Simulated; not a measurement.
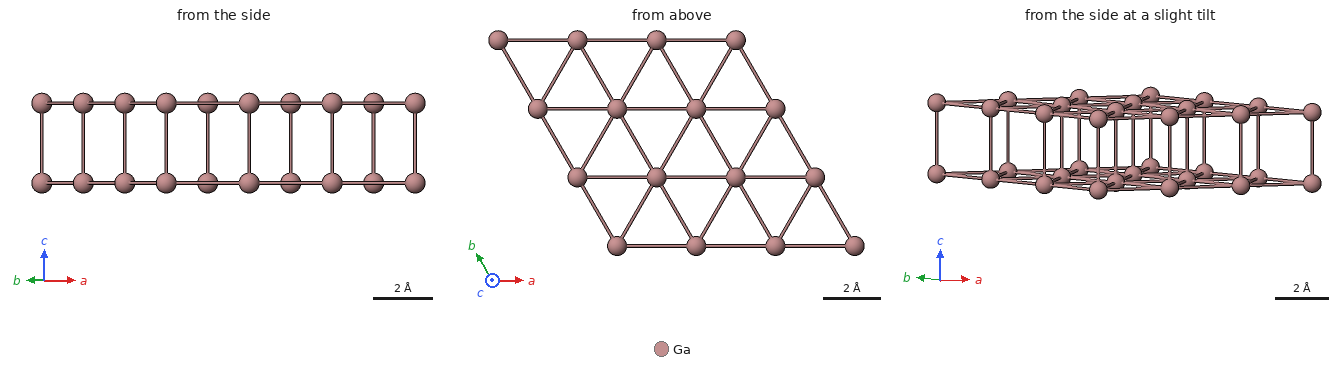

A ball-and-stick picture of a periodic sheet, seen from the side, from above and from the side at a slight tilt. The surface normal points up in side views; the vacuum is left out. 3×3 cells are drawn in the plane, with atoms at the edges repeated.

The cell holds 2 Ga.

> What is the thickness of the slab?

About 2.7 Å from the lowest to the highest atom.

> Name the atomic layers in order from the top face down.

Two planes: Ga / Ga.

> Describe the bonded network.

Ga is coordinated by seven Ga at about 2.7 to 2.8 Å. The contacts within bonding distance build Ga layers parallel to the surface.

Source of the structure: a structure type filled with this element by a generator (whether the element takes this form wasn't checked). What is shown is the relaxed result from DFT PBE, scalar-relativistic, plane waves, PAW.

The PBE cell relaxation behind this (2 atoms in its input) took 64 s of wall time on one thread of Arm Neoverse V2, with a peak memory of 0.51 GiB. The host was shared, so the time is rough. The program was a development build.
